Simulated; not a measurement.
```yaml
crystal:
  periodic: [false, false, false]
  atoms:
    - {symbol: Ge, position_ang: [-0.030846, -0.331267, -0.438812]}
    - {symbol: I, position_ang: [1.489455, -0.164095, 1.550112]}
    - {symbol: H, position_ang: [-1.049167, -1.204147, 0.330747]}
    - {symbol: H, position_ang: [0.056315, 0.900779, -1.157497]}
basis:
  gaussian: {orbitals: def2-TZVPP}
magnetization: {spin_polarized: true, initial_magnetization: 1}
correlation: {method: ccsd_t}
scf: {omitted_lower_state_checks: [cluster_reference]}
```

Geometry: moved along internal coordinates away from the minimum.

Describe the molecule in this file.

It has 4 atoms: 1 germanium, 2 hydrogen and 1 iodine (GeH₂I). As SMILES it reads `[GeH2][I]`. It is an open-shell species.

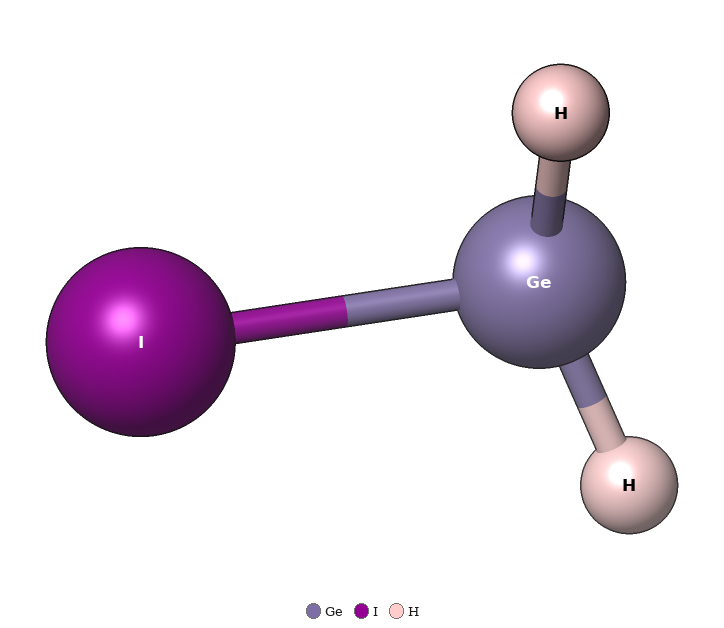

The picture comes from a calculation with the program.

Run time: the CCSD(T)/def2-TZVPP run behind this (4 atoms in its input) took 24 s on 4 threads (processor not recorded). The program was a development build.
